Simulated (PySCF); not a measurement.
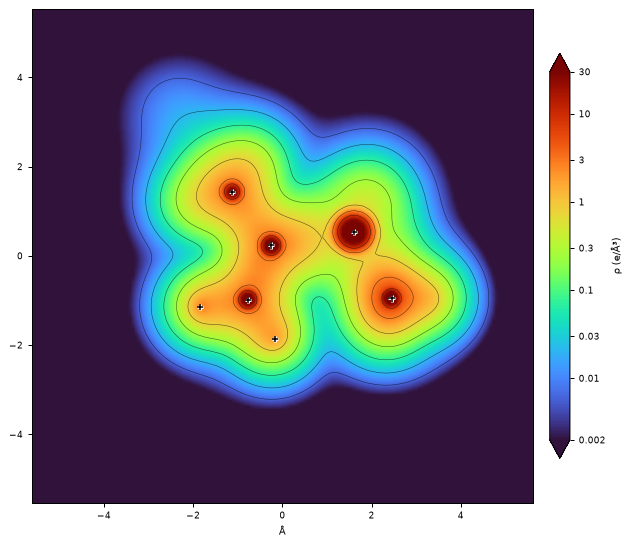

The electron density on a plane through atoms (crosses mark nuclei in the plane).

Computed with PySCF 2.14.0, PBE0/pcSseg-1, SCF density, gas phase, non-relativistic.

Candidates:
A. C4H8F2O2Si (SMILES C=C(COC(F)F)O[SiH3])
B. C3H10FNSi2
C. C8H13B (SMILES C#CBC(C)(C)CC=C)

### Which system is this?

Candidate B: C3H10FNSi2 on the plane of atoms C2, Si5 and N6, which holds C, Si, N and H. C–C (1.33 Å): ρ is about 2.3 e/Å³ halfway. Si–N (1.71 Å): ρ is about 1.1 e/Å³ halfway.

Run times: 3 timed runs behind this (PBE0/pcSseg-1 NMR shielding; inputs of 17 to 22 atoms) took 65 to 99 s of wall time each, on one thread of Arm Neoverse N1. The hosts were shared with other jobs.
